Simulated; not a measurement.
Single-point calculation, with input and output: Si20

Si20 (slab, 20 atoms in the cell), computed with DFT, HSE06, PAW, plane waves (unnamed code).

The structure is a generated slab. Figures and captions count atoms from 1; the log counts them from 0 in places.

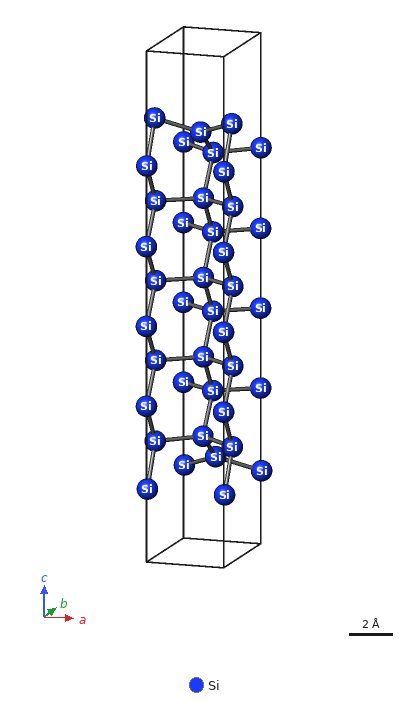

Figure 1. The structure as given in the input (ball-and-stick view of the cell of the calculation, with the vacuum cut short, seen slightly off an axis).

**Input**
```yaml
crystal:
  lattice:
    - [2.716395, -2.716395, 0.000000]
    - [0.000000, 0.000000, 5.432790]
    - [-21.416165, -21.416165, 0.000000]
  atoms:
    - { symbol: Si, position: [0.000477, 0.008599, 0.724195] }
    - { symbol: Si, position: [0.999292, 0.999141, 0.468431] }
    - { symbol: Si, position: [0.999594, 0.026480, 0.207661] }
    - { symbol: Si, position: [0.998078, 0.248287, 0.659493] }
    - { symbol: Si, position: [0.999751, 0.246720, 0.404656] }
    - { symbol: Si, position: [0.998681, 0.000511, 0.595676] }
    - { symbol: Si, position: [0.000270, 0.999070, 0.340837] }
    - { symbol: Si, position: [0.999784, 0.221086, 0.792688] }
    - { symbol: Si, position: [0.999134, 0.248154, 0.531906] }
    - { symbol: Si, position: [0.998230, 0.238718, 0.276141] }
    - { symbol: Si, position: [0.497871, 0.499726, 0.658602] }
    - { symbol: Si, position: [0.499711, 0.497213, 0.405311] }
    - { symbol: Si, position: [0.498714, 0.750009, 0.595036] }
    - { symbol: Si, position: [0.500494, 0.747666, 0.341746] }
    - { symbol: Si, position: [0.499741, 0.421209, 0.767123] }
    - { symbol: Si, position: [0.499095, 0.498616, 0.531887] }
    - { symbol: Si, position: [0.498296, 0.486906, 0.278877] }
    - { symbol: Si, position: [0.500471, 0.760637, 0.721438] }
    - { symbol: Si, position: [0.499362, 0.748740, 0.468449] }
    - { symbol: Si, position: [0.499608, 0.826553, 0.233235] }
kpoints:
  mp_grid: { grid: [4, 3, 1] }
hamiltonian:
  xc: hse06
scf:
  occupations: { method: fermi_dirac, width: 0.01 }
output:
  forces: true
  eigenvalues: true
  populations: true
  eigenstates: { kpoints: [[0, 0, 0]], e_range: [-4.0, 4.0], localisation: true }
```

Launch command:
```bash
dft run in.yaml --threads 8 --pin off --max-ram 17100MiB --runs-dir r --events-out ev --progress --plain
```

**The program's output**
```
Pseudopotentials: kind: paw
Functional definition: HSE06
  parameter a = 0.25
  parameter omega = 0.11/bohr
  exchange = pbe_x - a*pbe_x_sr(omega) + a*exact_x_sr(omega)
  correlation = pbe_c
Crystal: 20 atoms, lattice volume = 632.103 Å³
Basis set: ecut = 420 eV, 12355 PW (Γ), exchange–correlation on 54×80×432 points (8 copies of the dense FFT grid, shifted against one another)
Bands: 60, of which v1, the nominal top of the filled ones, is band 40 counted from 1 (39 counted from 0)
Symmetry: 1 space group operations
Space group: P1 (ITA 1), of the structure as read, at distance tolerance 8.6e-5 Å
k-points: 7 of 12 (time reversal used)
Non-local potential: Si, projectors of the file, l = 0: 2, l = 1: 2, l = 2: 2
PAW form: soft (Blöchl's): semilocal exchange-correlation on the pseudo side does not see the compensation charge
PAW frozen core: Si, regenerated for the run's functional, and the local potential with it (the file was generated under x = pbe(κ = 0.804, μ = 0.2195149727645171), c = pbe(β = 0.06672455060314922))
PAW one-centre angular grid: Si, 110 points (default); XC on 64 Gauss nodes
Initial density: superposition of atomic densities (neutral atoms: chi_scale 0, normalization atom), corrected by the library's trained network
Initial wavefunctions: pseudopotential atomic-orbital guess
Functional: x = pbe(κ = 0.804, μ = 0.2195149727645171), c = pbe(β = 0.06672455060314922), warm-up for x = pbe(κ = 0.804, μ = 0.2195149727645171) + 0.25 (exact − pbe) at short range (hse, ω = 0.20786987370883472 Å⁻¹), c = pbe(β = 0.06672455060314922); HSE06 as pw.x's `hse` composes it (authors' and Libxc's form: `xc: wpbeh`)
SCF iter   1: F=—  HF=-12711.847818 eV  |F-HF|=—  |Δ(HF+E_count)|=         —  Δρ=2.85e-3  dr2=1.60e-1  ethr=1.77e-3  ⟨swp⟩=13.4  Hψ=2526  notcnv=0
preconditioner: auto → none  [insulator: Δε(μ)=0.049 eV  Ē_g=7.614 eV  σ=0.010 eV  W_gap=0.84  n_scr=66 (ndim 8)  ℏωp=13.2 eV  f_vac=0.314  D(μ)=2.40/eV (n_scr^D=6)]
SCF iter   2: F=—  HF=-12712.005761 eV  |F-HF|=—  |Δ(HF+E_count)|=   1.58e-1  Δρ=3.43e-3  dr2=2.78e0  ethr=2.00e-4  ⟨swp⟩=8.1  Hψ=1487  notcnv=0  defer=4  recentre
SCF iter   3: F=—  HF=-12711.852611 eV  |F-HF|=—  |Δ(HF+E_count)|=   1.53e-1  Δρ=2.24e-3  dr2=3.96e-1  ethr=2.00e-4  ⟨swp⟩=7.3  Hψ=1411  notcnv=0  defer=5
SCF iter   4: F=—  HF=-12711.863572 eV  |F-HF|=—  |Δ(HF+E_count)|=   1.10e-2  Δρ=1.96e-3  dr2=6.90e-1  ethr=2.00e-4  ⟨swp⟩=7.9  Hψ=1103  notcnv=0  defer=9
SCF iter   5: F=—  HF=-12711.830602 eV  |F-HF|=—  |Δ(HF+E_count)|=   3.30e-2  Δρ=1.28e-3  dr2=1.57e-1  ethr=2.00e-4  ⟨swp⟩=4.9  Hψ=946  notcnv=0  defer=33
SCF iter   6: F=—  HF=-12711.854576 eV  |F-HF|=—  |Δ(HF+E_count)|=   2.40e-2  Δρ=1.47e-3  dr2=5.57e-1  ethr=1.96e-4  ⟨swp⟩=7.3  Hψ=1164  notcnv=0  defer=3  recentre
SCF iter   7: F=—  HF=-12711.834840 eV  |F-HF|=—  |Δ(HF+E_count)|=   1.97e-2  Δρ=1.04e-3  dr2=2.55e-1  ethr=1.96e-4  ⟨swp⟩=5.4  Hψ=1011  notcnv=0
SCF iter   8: F=—  HF=-12711.829808 eV  |F-HF|=—  |Δ(HF+E_count)|=   5.03e-3  Δρ=6.62e-4  dr2=7.68e-2  ethr=1.96e-4  ⟨swp⟩=4.1  Hψ=860  notcnv=0  defer=3
SCF iter   9: F=—  HF=-12711.830069 eV  |F-HF|=—  |Δ(HF+E_count)|=   2.61e-4  Δρ=7.28e-4  dr2=1.26e-1  ethr=9.60e-5  ⟨swp⟩=4.4  Hψ=878  notcnv=0  defer=1
SCF iter  10: F=—  HF=-12711.828349 eV  |F-HF|=—  |Δ(HF+E_count)|=   1.72e-3  Δρ=4.10e-4  dr2=4.72e-2  ethr=9.60e-5  ⟨swp⟩=3.3  Hψ=873  notcnv=0  defer=35
iter 11 solved again at ethr=7.11e-7 eV; its pass at ethr=5.90e-5 eV (dr2=5.69e-4 eV) is discarded
SCF iter  11: F=—  HF=-12711.827721 eV  |F-HF|=—  |Δ(HF+E_count)|=   6.28e-4  Δρ=8.58e-5  dr2=6.01e-4  ethr=7.11e-7  ⟨swp⟩=6.6  Hψ=1899  notcnv=0  defer=9
SCF iter  12: F=—  HF=-12711.827732 eV  |F-HF|=—  |Δ(HF+E_count)|=   1.12e-5  Δρ=1.08e-4  dr2=2.14e-3  ethr=7.11e-7  ⟨swp⟩=2.6  Hψ=714  notcnv=0  defer=4  recentre
SCF iter  13: F=—  HF=-12711.827708 eV  |F-HF|=—  |Δ(HF+E_count)|=   2.44e-5  Δρ=3.80e-5  dr2=1.19e-4  ethr=7.11e-7  ⟨swp⟩=2.0  Hψ=707  notcnv=0
SCF iter  14: F=—  HF=-12711.827705 eV  |F-HF|=—  |Δ(HF+E_count)|=   2.63e-6  Δρ=1.21e-5  dr2=4.41e-6  ethr=1.48e-7  ⟨swp⟩=2.0  Hψ=701  notcnv=0
SCF iter  15: F=—  HF=-12711.827706 eV  |F-HF|=—  |Δ(HF+E_count)|=   3.93e-7  Δρ=4.79e-6  dr2=6.67e-7  ethr=5.51e-9  ⟨swp⟩=4.0  Hψ=759  notcnv=0
SCF iter  16: F=—  HF=-12711.827706 eV  |F-HF|=—  |Δ(HF+E_count)|=   6.68e-8  Δρ=2.18e-6  dr2=2.12e-7  ethr=8.34e-10  ⟨swp⟩=3.9  Hψ=775  notcnv=0
SCF iter  17: F=—  HF=-12711.827706 eV  |F-HF|=—  |Δ(HF+E_count)|=   2.85e-8  Δρ=2.18e-6  dr2=1.14e-6  ethr=2.65e-10  ⟨swp⟩=2.9  Hψ=713  notcnv=0  recentre
SCF iter  18: F=—  HF=-12711.827706 eV  |F-HF|=—  |Δ(HF+E_count)|=   1.65e-8  Δρ=8.18e-7  dr2=4.22e-8  ethr=2.65e-10  ⟨swp⟩=2.0  Hψ=701  notcnv=0
SCF iter  19: F=—  HF=-12711.827706 eV  |F-HF|=—  |Δ(HF+E_count)|=  7.73e-10  Δρ=5.03e-7  dr2=2.23e-8  ethr=5.28e-11  ⟨swp⟩=2.0  Hψ=701  notcnv=0
Initial density: handed on by an earlier stage of this run
Initial wavefunctions: those handed on with the density
Functional: x = pbe(κ = 0.804, μ = 0.2195149727645171) + 0.25 (exact − pbe) at short range (hse, ω = 0.20786987370883472 Å⁻¹), c = pbe(β = 0.06672455060314922); HSE06 as pw.x's `hse` composes it (authors' and Libxc's form: `xc: wpbeh`)
Exchange kernel: α = 0.2500, screened, ω = 0.2079 Å⁻¹, Wigner–Seitz truncation, v(0) = 1037.9450 eV·Å³, q-mesh 4×3×1, nearest image of the exchange supercell L = 15.37 Å, pair-density grid 15×20×108, without the augmentation charges, whose exchange is taken in its separable form by FFT convolution over the k-point mesh (sized by the pseudopotential files, 25×40×216 at the most)
Frozen-core exchange: fock
preconditioner: auto → none  [insulator: Δε(μ)=0.116 eV  Ē_g=8.808 eV  σ=0.010 eV  W_gap=0.99  n_scr=66 (ndim 8)  ℏωp=13.2 eV  f_vac=0.314  D(μ)=0.10/eV (n_scr^D=0)]
SCF iter  11: F=-12721.022791 eV  HF=-12721.022799 eV  |F-HF|=8.08e-6  |Δ(HF+E_count)|=   9.54e-6  Δρ=1.92e-5  dr2=1.43e-5  ethr=1.22e-7  ⟨swp⟩=4.3  Hψ=909  notcnv=0
SCF 2 stopped early in 11 iterations: F = -12721.022791 eV  dr2 = 1.43e-5
  Residual-converged pass: ⟨swp⟩=5.4  Hψ=1459  notcnv=0  max |occ|·‖R‖ = 6.6e-6 eV (tolerance 6.7e-6 eV)  dr2=1.43e-5  dr2_onsite=5.70e-8  max |Δocc| = 4.8e-9
  greatest PAW one-centre occupation: 0.689 electrons in one spin orbital (limit 2), on the Si atom at site 7 (counted from 0), in its partial waves of l = 0
hybrid outer 1: dexx = +5.718e-2 eV, tail = 4.42e-5 eV
SCF iter   1: F=—  HF=-12721.022601 eV  |F-HF|=—  |Δ(HF+E_count)|=         —  Δρ=3.16e-5  dr2=2.15e-4  ethr=2.76e-7  ⟨swp⟩=7.1  Hψ=1137  notcnv=0
preconditioner: auto → none  [insulator: Δε(μ)=0.115 eV  Ē_g=8.823 eV  σ=0.010 eV  W_gap=0.99  n_scr=66 (ndim 8)  ℏωp=13.2 eV  f_vac=0.314  D(μ)=0.11/eV (n_scr^D=0)]
SCF iter   2: F=—  HF=-12721.024689 eV  |F-HF|=—  |Δ(HF+E_count)|=   2.09e-3  Δρ=4.57e-4  dr2=7.99e-2  ethr=2.58e-7  ⟨swp⟩=4.9  Hψ=954  notcnv=0  recentre
SCF iter   3: F=—  HF=-12721.022597 eV  |F-HF|=—  |Δ(HF+E_count)|=   2.09e-3  Δρ=1.28e-5  dr2=1.53e-5  ethr=2.58e-7  ⟨swp⟩=4.9  Hψ=982  notcnv=0
SCF iter   4: F=—  HF=-12721.022597 eV  |F-HF|=—  |Δ(HF+E_count)|=   1.18e-7  Δρ=8.77e-6  dr2=2.54e-6  ethr=1.80e-8  ⟨swp⟩=2.3  Hψ=705  notcnv=0
SCF iter   5: F=—  HF=-12721.022597 eV  |F-HF|=—  |Δ(HF+E_count)|=   2.12e-8  Δρ=6.52e-6  dr2=1.36e-6  ethr=2.87e-9  ⟨swp⟩=3.1  Hψ=737  notcnv=0
SCF iter   6: F=—  HF=-12721.022597 eV  |F-HF|=—  |Δ(HF+E_count)|=   2.90e-8  Δρ=3.14e-6  dr2=2.58e-7  ethr=1.52e-9  ⟨swp⟩=3.3  Hψ=732  notcnv=0  defer=5
SCF iter   7: F=—  HF=-12721.022597 eV  |F-HF|=—  |Δ(HF+E_count)|=   2.05e-8  Δρ=1.26e-6  dr2=3.28e-8  ethr=2.74e-10  ⟨swp⟩=4.9  Hψ=904  notcnv=0  defer=4
SCF iter   8: F=—  HF=-12721.022597 eV  |F-HF|=—  |Δ(HF+E_count)|=   1.54e-8  Δρ=8.08e-7  dr2=2.81e-8  ethr=2.65e-11  ⟨swp⟩=5.9  Hψ=1151  notcnv=0  defer=5
SCF iter   9: F=—  HF=-12721.022597 eV  |F-HF|=—  |Δ(HF+E_count)|=   5.48e-9  Δρ=7.13e-7  dr2=1.55e-8  ethr=2.65e-11  ⟨swp⟩=5.3  Hψ=838  notcnv=0  defer=15
SCF iter  10: F=—  HF=-12721.022597 eV  |F-HF|=—  |Δ(HF+E_count)|=  7.46e-11  Δρ=2.56e-7  dr2=2.19e-9  ethr=1.76e-11  ⟨swp⟩=3.6  Hψ=750  notcnv=0  defer=13
SCF iter  11: F=—  HF=-12721.022597 eV  |F-HF|=—  |Δ(HF+E_count)|=  4.62e-10  Δρ=1.86e-7  dr2=3.17e-9  ethr=2.28e-12  ⟨swp⟩=5.7  Hψ=874  notcnv=0  defer=7
SCF iter  12: F=—  HF=-12721.022597 eV  |F-HF|=—  |Δ(HF+E_count)|=  7.17e-10  Δρ=3.51e-7  dr2=4.09e-8  ethr=2.28e-12  ⟨swp⟩=3.4  Hψ=734  notcnv=0  defer=11  recentre
SCF iter  13: F=-12721.022597 eV  HF=-12721.022597 eV  |F-HF|=6.55e-11  |Δ(HF+E_count)|=  6.89e-10  Δρ=9.71e-8  dr2=1.17e-10  ethr=2.28e-12  ⟨swp⟩=3.7  Hψ=746  notcnv=0  defer=8
SCF 3 converged in 13 iterations: F = -12721.022597 eV  dr2 = 1.17e-10
  Residual-converged pass: ⟨swp⟩=4.0  Hψ=993  notcnv=0  max |occ|·‖R‖ = 2.7e-7 eV (tolerance 2.7e-7 eV)  dr2=1.23e-10  dr2_onsite=1.38e-12  max |Δocc| = 1.0e-14
  greatest PAW one-centre occupation: 0.689 electrons in one spin orbital (limit 2), on the Si atom at site 2 (counted from 0), in its partial waves of l = 0
hybrid outer 2: dexx = +1.326e-6 eV, tail = 4.74e-9 eV, Δε = 8.10e-4 eV (about 1.08e-5 eV left of the loop's levels), ΔF = 1.82e-3 eV/Å (tail 1.23e-4)
NSCF: frozen V_eff on 1 k-points
hybrid SCF converged: 2 outer / 24 inner (+20 warm-up), last move |dexx| = 1.33e-6 eV, tail = 4.74e-9 eV
Stability not checked: this state was not tested for a lower state beside it, because the functional holds exact exchange (a hybrid, or Hartree-Fock), whose exchange loop this test does not read (fock_operator; see scf.lower_state_search)
Free energy (F): -12721.022597 eV
Harris-Foulkes:  -12721.022597 eV  (|F-HF|=6.55e-11)
Internal energy: -12721.022523 eV  (E = F + TS)
E sigma→0 (E₀):  -12721.022560 eV
Entropy (-TS):   -0.000074 eV (-0.004 meV/atom)
Fermi energy:    1.823342 eV
--- Per-component energies (eV) ---
  E_band       = -294.850869
  E_kinetic    = 801.794350
  E_local      = -19825.248211  (includes V_loc(G=0)·N_el)
  E_nonlocal   = 507.336012
  E_hartree    = 9632.498762
  E_xc         = -897.199798
  E_vxc        = -759.892333  (∫ρ·V_xc dr)
  E_exx        = -110.131309  (= α·E_x^exact, valence–valence)
  E_paw        = -10353.963993  (= ΣΔE_a)
  E_vpaw       = -63.575647  (= ΣTr[D̂ρ^β])
  E_aug_tail   = 0.000125  (compensation charges beyond the density's cutoff)
  E_ewald      = 7525.073864
  E_core_change = -1.182327  (= ΣΔE_core)
  E_smearing   = -0.000074  (= −TS)
  E_closure    = 0.000000  (closes the sum)
  Σ components = -12721.022597   (vs F -12721.022597, Δ=-1.82e-12)
--- Forces (eV/Å), atoms counted from 1 ---
  atom   1  Si    -0.02660561    -0.02170823    -0.15686517
  atom   2  Si    -0.01576075    -0.02200495    -0.07105356
  atom   3  Si    -0.05090457    -0.04870252    -0.07201627
  atom   4  Si     0.04804759     0.05173529     0.07805224
  atom   5  Si     0.01857479     0.02500499     0.07575359
  atom   6  Si    -0.01973261    -0.02591209    -0.07195121
  atom   7  Si    -0.04828444    -0.05610432    -0.07976405
  atom   8  Si     0.05291476     0.05666474     0.07099902
  atom   9  Si     0.01688045     0.02113114     0.07278959
  atom  10  Si     0.02629013     0.02064645     0.17221799
  atom  11  Si    -0.00602203    -0.03376642    -0.08025938
  atom  12  Si    -0.01933272    -0.02151610    -0.06397418
  atom  13  Si     0.02158503     0.02264658     0.06902950
  atom  14  Si     0.00775907     0.03458323     0.07388944
  atom  15  Si    -0.10372374    -0.10319670     0.04150366
  atom  16  Si    -0.00955113    -0.01179135    -0.05396545
  atom  17  Si    -0.01708688    -0.02671838    -0.04790721
  atom  18  Si     0.01146466     0.02422759     0.04313976
  atom  19  Si     0.00850172     0.01293020     0.04958380
  atom  20  Si     0.10497775     0.10184690    -0.04920007
  max |Σ_I F_I| component: 8.52e-6 eV/Å
--- Band table (eV; the first three rows and the last of 7) ---
  k-point 0: bands = ["-11.5122", "-11.2887", "-10.9056", "-10.2984", "-9.5277", "-8.7019", "-7.9303", "-7.3427", "-7.0235", "-6.9543", "-6.8670", "-6.5641", "-6.0983", "-5.3953", "-4.4664", "-3.4685", "-2.9508", "-2.8765", "-2.5551", "-2.2722", "-1.8783", "-1.4302", "-1.4198", "-1.3985", "-1.2227", "-0.9368", "-0.8487", "-0.6769", "-0.4862", "0.0348", "0.0669", "0.5271", "0.6208", "1.0829", "1.0947", "1.4317", "1.5985", "1.6385", "1.6915", "1.9074", "3.0175", "3.0938", "3.4210", "3.4661", "3.9380", "4.2675", "4.5901", "4.5922", "5.0981", "5.1470", "5.1723", "5.2730", "5.3897", "5.4211", "5.5186", "5.6754", "5.6902", "5.8299", "5.9617", "5.9817"]
  k-point 1: bands = ["-10.9781", "-10.7630", "-10.4021", "-9.8535", "-9.4091", "-9.2340", "-9.1908", "-8.9240", "-8.6613", "-8.5702", "-5.6828", "-5.5359", "-5.0373", "-4.6670", "-4.2342", "-3.9266", "-3.5138", "-2.5634", "-1.7653", "-1.3894", "-1.3829", "-1.0850", "-0.9143", "-0.8274", "-0.7607", "-0.5187", "-0.3671", "-0.1561", "-0.1485", "0.1676", "0.2329", "0.4490", "0.4951", "0.4985", "0.5628", "0.6744", "0.7390", "0.7606", "1.3274", "1.3461", "2.9132", "3.0651", "3.6118", "4.0557", "4.2449", "4.3231", "4.3928", "4.4814", "4.6865", "4.7449", "4.8684", "5.1420", "5.2582", "5.7619", "5.8685", "5.9365", "5.9918", "6.0456", "6.0943", "6.1519"]
  k-point 2: bands = ["-10.9128", "-10.6861", "-10.2998", "-9.6885", "-8.9113", "-8.0779", "-7.3581", "-7.2795", "-7.0578", "-6.6868", "-6.5982", "-6.3618", "-6.2933", "-5.9151", "-5.0213", "-4.0006", "-3.0205", "-2.9069", "-2.8145", "-2.5434", "-2.5178", "-2.3600", "-2.1056", "-1.9722", "-1.9340", "-1.6803", "-1.4727", "-1.2894", "-1.2235", "-1.0878", "-1.0253", "-0.7662", "-0.5561", "-0.3638", "-0.2640", "-0.0293", "0.0787", "0.6241", "1.0362", "1.2220", "3.2140", "3.2535", "3.5969", "3.9120", "4.1922", "4.2346", "4.8178", "4.9105", "4.9456", "5.1975", "5.3896", "5.4385", "5.6308", "5.9226", "6.0715", "6.2032", "6.4372", "6.6314", "6.6595", "6.7644"]
  k-point 6: bands = ["-9.0383", "-8.9762", "-8.8218", "-8.6909", "-8.4098", "-8.2944", "-7.7593", "-7.7245", "-7.0143", "-6.9588", "-6.2740", "-6.2333", "-5.9292", "-5.8079", "-5.7030", "-5.6439", "-5.6368", "-5.6044", "-5.2855", "-5.2494", "-2.5405", "-2.4319", "-2.3985", "-2.2902", "-2.0735", "-1.8163", "-1.6847", "-1.4998", "-1.3474", "-0.9685", "-0.8410", "-0.6920", "-0.6373", "-0.3511", "-0.3062", "0.0915", "0.1286", "0.3288", "1.3298", "1.4268", "2.6103", "2.7029", "4.2299", "4.3516", "4.3618", "4.4406", "4.5351", "4.8033", "4.8744", "4.8982", "5.0626", "5.3501", "5.9154", "5.9218", "6.1620", "6.2273", "6.4089", "6.4382", "6.7601", "6.7970"]
--- Löwdin populations: 20 sites ---
  site symbol       q [e]
     0     Si      3.9302
     1     Si      3.9592
     2     Si      4.1152
     3     Si      3.9726
     4     Si      3.9618
     5     Si      3.9618
     6     Si      3.9725
     7     Si      4.1157
     8     Si      3.9592
     9     Si      3.9303
    10     Si      3.9630
    11     Si      3.9539
    12     Si      3.9538
    13     Si      3.9629
    14     Si      3.7601
    15     Si      3.9585
    16     Si      3.9777
    17     Si      3.9776
    18     Si      3.9586
    19     Si      3.7606
  spilling = 0.011184 (of n_electrons = 80.000000)
```

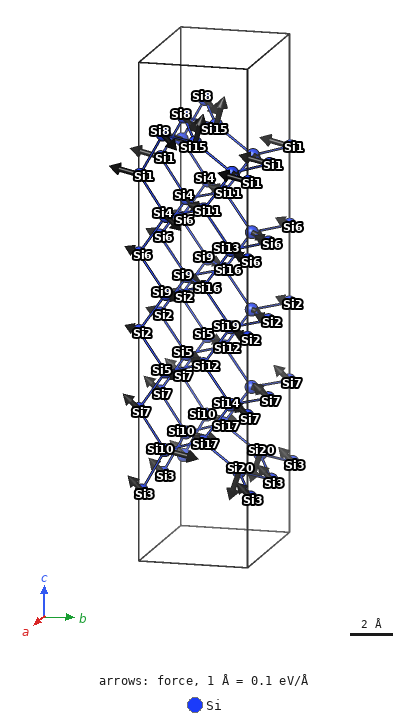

Figure 2. Forces on the atoms as black arrows (ball-and-stick view of the 2 × 1 repeat of the cell, with the vacuum cut short, seen slightly off an axis; atoms are numbered from 1 in the order of the input). The largest act on Si10 (0.18 eV/Å); Si1 (0.16 eV/Å); Si15, Si20 (0.15 eV/Å); Si4, Si7, Si8 (0.11 eV/Å), among others. The geometry is not a stationary point of this energy.

**Key numbers**

| quantity | value |
| --- | --- |
| outcome | converged |
| electrons treated | 80 |
| free energy | −12721.0226 eV |
| Fermi energy | 1.823 eV |
| largest force (length of the vector) | 0.175 eV/Å |
| hardware | 8 threads of Arm Neoverse-V1, 18 GiB of memory available, shared host |
| wall time | 2.6 min (CPU time 19 min) |
| peak memory | 2.2 GiB |
